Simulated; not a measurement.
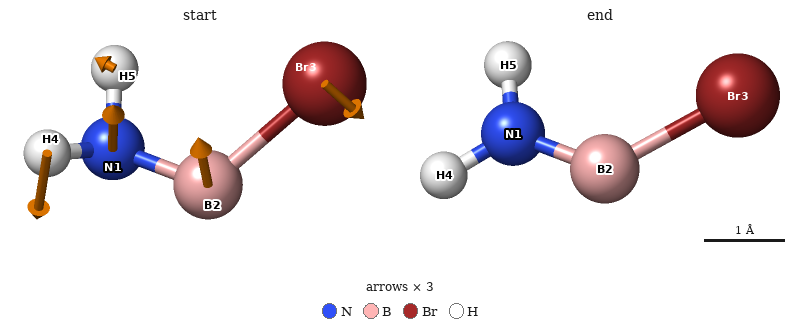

The structure of BNH₂Br (multiplicity 2) before (left) and after (right) a relaxation, at one scale. The orange arrows give the displacements, 3 times their true length.

The picture is a ball-and-stick view, seen at a tilt.

The run was meant to prepare an end point of a later path (inversion) calculation, from a guessed geometry; whether the relaxed structure still is that end point isn't judged here.

The calculation used UKS PBE-D4/def2-SVP.

Input file:
```yaml
crystal:
  periodic: [false, false, false]
  atoms:
    - { symbol: "N", position_ang: [-0.5623, 0.2516, -0.5005] }
    - { symbol: B, position_ang: [-0.3096, -0.7025, 0.5957] }
    - { symbol: Br, position_ang: [1.5317, -1.3411, 0.8983] }
    - { symbol: H, position_ang: [-0.9066, 1.1679, -0.0544] }
    - { symbol: H, position_ang: [0.2967, 0.5505, -0.9805] }
magnetization:
  spin_polarized: true
  initial_magnetization: 1
basis:
  gaussian: { orbitals: def2-SVP }
hamiltonian:
  xc: pbe
  dispersion: d4
relax:
  f_tol: 0.015
  max_steps: 40
output:
  orbitals: {}
```

Command:
```bash
dft run input.yaml --threads 1 --pin off --max-ram 2048MiB --backend cpu --events-out ev --progress --plain --runs-dir out
```

### Describe what moved and what it gained.

Over 7 accepted moves (8 points after the start) the energy falls by 14.2 kcal/mol. Largest force component: 2.6 eV/Å at the start, 0.0026 eV/Å at the end. The line search rejected the trial step at point 5 of the run, counted from 0. The largest move after the best rigid fit is that of H4, 0.44 Å. Largest moves by element: H 0.44 Å, N 0.35 Å, B 0.29 Å, Br 0.27 Å. Near-neighbour distances that change, for instance: N1–B2 1.475 → 1.387 Å, N1–H4 1.076 → 1.021 Å, B2–Br3 1.972 → 1.920 Å. Among the angles between lasting bonds that change: B2–N1–H4 107.3° → 122.0°, H4–N1–H5 102.3° → 113.9°, B2–N1–H5 113.1° → 124.1°. The run took 42 s on 1 thread of Intel(R) Xeon(R) Processor @ 2.50GHz (Skylake/Cascade Lake), with other jobs on the host, peak memory 0.15 GiB.
